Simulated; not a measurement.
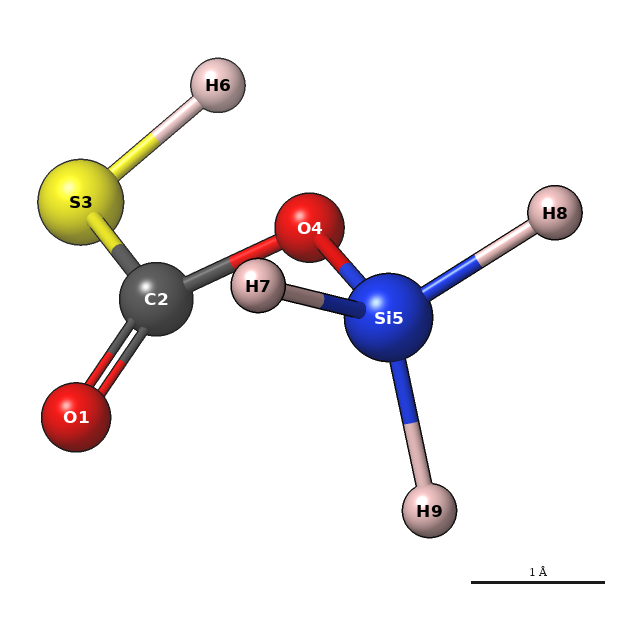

The view is orthographic, and the bar gives the scale. The geometry was computed by an optimisation with PBE-D4/def2-SVP. No frequency run is at hand to confirm it as a minimum.

Reconstruct the coordinates (Å) as seen: x to the right, y up, z towards the viewer, origin at the mean of the atomic positions.

```xyz
9
CH4O2SSi
O   -1.49  -1.00  -0.19
C   -0.89  -0.11  -0.75
S   -1.46   0.62  -2.28
O    0.26   0.43  -0.30
Si   0.86  -0.25   1.19
H   -0.43   1.50  -2.40
H   -0.12  -0.01   2.30
H    2.11   0.54   1.41
H    1.17  -1.70   1.02
```

A run of the calculation behind this (9 atoms in its input) took 8.5 s of wall time on 4 threads of Arm Neoverse V2. The host was shared with other jobs. The program was a development build.
